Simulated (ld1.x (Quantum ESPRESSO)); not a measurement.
**A TM potential for W, from input to tests**

Aim: build the potential from the settings below, then test how well it stands in for the atom: other configurations, scattering, ghost states and the plane-wave cutoff that it needs.

The numbers are computed with ld1.x (Quantum ESPRESSO) 7.5 (LDA (PW92), scalar-relativistic, spin-unpolarised reference atom).

**1. The atom and the settings**

The settings as typed:

* element: tungsten (W, Z = 74)
* type: norm-conserving Troullier–Martins (Kleinman–Bylander form)
* frozen core: [Xe] 4f14
* valence charge: 6
* reference configuration: 5d4 6s2 6p0
* partial waves: 6s (bound): rc 2.30 bohr; 6p (bound, empty): rc 3.70 bohr; 5d (bound): rc 2.30 bohr
* local potential: the d channel
* core correction: not asked for

An earlier all-electron run gives the scale for the radii.

All-electron outer shells of the reference configuration (LDA (PW92), scalar-relativistic, ld1.x):

| shell | level (eV) | outermost node (bohr) | outermost maximum (bohr) |
| --- | --- | --- | --- |
| 5p | -43.39 | 0.57 | 1.09 |
| 4f | -33.46 | – | 0.43 |
| 6s | -5.90 | 1.28 | 2.64 |
| 5d | -4.68 | 0.63 | 1.50 |
| 6p | -1.46 | 1.54 | 3.75 |

**2. Generation**

W.in

```
 &input
   title='W', zed=74., rel=1, dft='PW', iswitch=3,
   config='[Xe] 4f14 5d4 6s2 6p0',
   nld=3, rlderiv=4.00, eminld=-2.0, emaxld=5.0, deld=0.02
 /
 &inputp
   pseudotype=2, tm=.true., lloc=2,
   nlcc=.false.,
   file_pseudopw='W.UPF', file_wfcaegen='ae.wfc', file_wfcncgen='nc.wfc', file_beta='beta', file_chi='chi'
 /
3
6S  1  0   2.00   0.00  2.30  2.30  0.0
6P  2  1   0.00   0.00  3.70  3.70  0.0
5D  3  2   4.00   0.00  2.30  2.30  0.0
 &test
   configts(1)='5d4 6s2 6p0'
 /
```

Started as:

```console
ld1.x < W.in > W.out
```

Output in W.out (without the banner and most projector matrices):

```text
     Program LD1 v.7.5
     --------------------------- All-electron run ----------------------------

     W
     scalar relativistic calculation

     atomic number is 74.00
     dft =PW   lsd =0 sic =0 latt =0  beta=0.20 tr2=1.0E-14
     Exchange-correlation= PW
                           (   1   4   0   0   0   0   0)
     mesh =1273 r(mesh) =  99.08072 a.u. xmin = -7.00 dx = 0.01250
     1 Ry =  13.60569312 eV, c = 137.03599908

     n l     nl                  e(Ry)          e(Ha)          e(eV)
     1 0     1S 1( 2.00)     -5103.7240     -2551.8620    -69439.7028
     2 0     2S 1( 2.00)      -880.9785      -440.4892    -11986.3226
     2 1     2P 1( 6.00)      -770.7235      -385.3618    -10486.2276
     3 0     3S 1( 2.00)      -202.8579      -101.4290     -2760.0225
     3 1     3P 1( 6.00)      -170.2140       -85.1070     -2315.8792
     4 0     4S 1( 2.00)       -41.7991       -20.8996      -568.7063
     4 1     4P 1( 6.00)       -31.0871       -15.5435      -422.9614
     3 2     3D 1(10.00)      -132.6099       -66.3050     -1804.2500
     5 0     5S 1( 2.00)        -5.8283        -2.9142       -79.2981
     5 1     5P 1( 6.00)        -3.1888        -1.5944       -43.3859
     4 2     4D 1(10.00)       -17.5113        -8.7557      -238.2538
     4 3     4F 1(14.00)        -2.4594        -1.2297       -33.4614
     5 2     5D 1( 4.00)        -0.3439        -0.1720        -4.6793
     6 0     6S 1( 2.00)        -0.4339        -0.2169        -5.9032
     6 1     6P 1( 0.00)        -0.1075        -0.0538        -1.4629

     final scf error:  9.5E-15 reached in  31 iterations

     Etot =  -32266.189607 Ry,  -16133.094803 Ha, -439003.874037 eV

     Ekin =   35550.584431 Ry,   17775.292216 Ha,  483690.342117 eV
     Encl =  -79801.972058 Ry,  -39900.986029 Ha,-1085761.142435 eV
     Eh   =   12611.759538 Ry,    6305.879769 Ha,  171591.730010 eV
     Exc  =    -626.561517 Ry,    -313.280759 Ha,   -8524.803730 eV

     normalization and overlap integrals

     s(1S/1S) =  1.000000  <r> =   0.0184  <r2> =    0.0005  r(max) =   0.0115
     s(2S/2S) =  1.000000  <r> =   0.0776  <r2> =    0.0071  r(max) =   0.0661
     s(2P/2P) =  1.000000  <r> =   0.0695  <r2> =    0.0059  r(max) =   0.0541
     s(3S/3S) =  1.000000  <r> =   0.2012  <r2> =    0.0463  r(max) =   0.1865
     s(3P/3P) =  1.000000  <r> =   0.2014  <r2> =    0.0470  r(max) =   0.1842
     s(4S/4S) =  1.000000  <r> =   0.4498  <r2> =    0.2284  r(max) =   0.4204
     s(4P/4P) =  1.000000  <r> =   0.4783  <r2> =    0.2603  r(max) =   0.4419
     s(3D/3D) =  1.000000  <r> =   0.1824  <r2> =    0.0390  r(max) =   0.1490
     s(5S/5S) =  1.000000  <r> =   1.0662  <r2> =    1.2782  r(max) =   0.9593
     s(5P/5P) =  1.000000  <r> =   1.2492  <r2> =    1.7719  r(max) =   1.0870
     s(4D/4D) =  1.000000  <r> =   0.5116  <r2> =    0.3034  r(max) =   0.4531
     s(4F/4F) =  1.000000  <r> =   0.6078  <r2> =    0.4644  r(max) =   0.4257
     s(5D/5D) =  1.000000  <r> =   2.0692  <r2> =    5.2456  r(max) =   1.5045
     s(6S/6S) =  1.000000  <r> =   3.1581  <r2> =   11.3922  r(max) =   2.6404
     s(6P/6P) =  1.000000  <r> =   4.7126  <r2> =   26.0015  r(max) =   3.7469

     ------------------------ End of All-electron run ------------------------

     --------------------- Generating NC pseudopotential ---------------------

      Generating local pot.: lloc=2, matching radius rcloc =   2.3000

      Wfc   6S  rcut= 2.273  Using Troullier-Martins method

      Wfc   6P  rcut= 3.654  Using Troullier-Martins method

     ------------------- End of pseudopotential generation -------------------

     [... the all-electron block is printed once more ...]


     Computing logarithmic derivative in   4.01366
     Computing logarithmic derivative in   4.01366
     Computing the partial wave expansion
     R is outside the sphere for l=    0 j= 0.00
     R is outside the sphere for l=    1 j= 0.00
       no projector for channel:   2

     ---------------------- Testing the pseudopotential ----------------------

     W
     scalar relativistic calculation

     atomic number is 74.00   valence charge is  6.00
     dft =PW   lsd =0 sic =0 latt =0  beta=0.20 tr2=1.0E-14
     mesh =1273 r(mesh) =  99.08072 xmin = -7.00 dx = 0.01250

     n l     nl             e AE (Ry)        e PS (Ry)    De AE-PS (Ry)
     3 2     5D   1( 4.00)       -0.34392       -0.34392        0.00000
     1 0     6S   1( 2.00)       -0.43387       -0.43387        0.00000
     2 1     6P   1( 0.00)       -0.10752       -0.10752       -0.00000

     eps = 8.0E-15  iter = 16

     Etot =  -32266.189607 Ry,  -16133.094803 Ha, -439003.874037 eV
     Etotps =   -14.712108 Ry,      -7.356054 Ha,    -200.168429 eV

     Ekin =      12.975667 Ry,       6.487834 Ha,     176.542948 eV
     Encl =     -38.796834 Ry,     -19.398417 Ha,    -527.857819 eV
     Ehrt =      13.478285 Ry,       6.739143 Ha,     183.381410 eV
     Ecxc =      -3.316271 Ry,      -1.658135 Ha,     -45.120165 eV
     Epseu=       0.947044 Ry,       0.473522 Ha,      12.885196 eV

     ---------------------- End of pseudopotential test ----------------------
```

Wall time 3.6 s (1 thread of Neoverse-V1, shared host). (Generation and the later configuration tests together.)

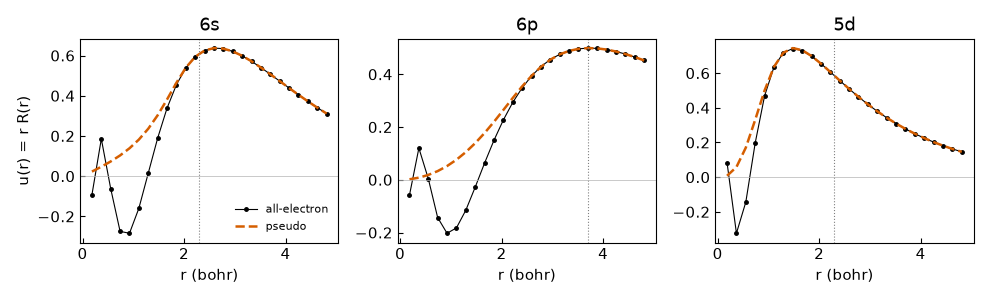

All-electron and pseudo partial waves (6s, 6p, 5d), with the matching radii dotted. The curves join 26 sampled radii, too few to resolve the innermost nodes.

(Continued in part 2 of 2.)
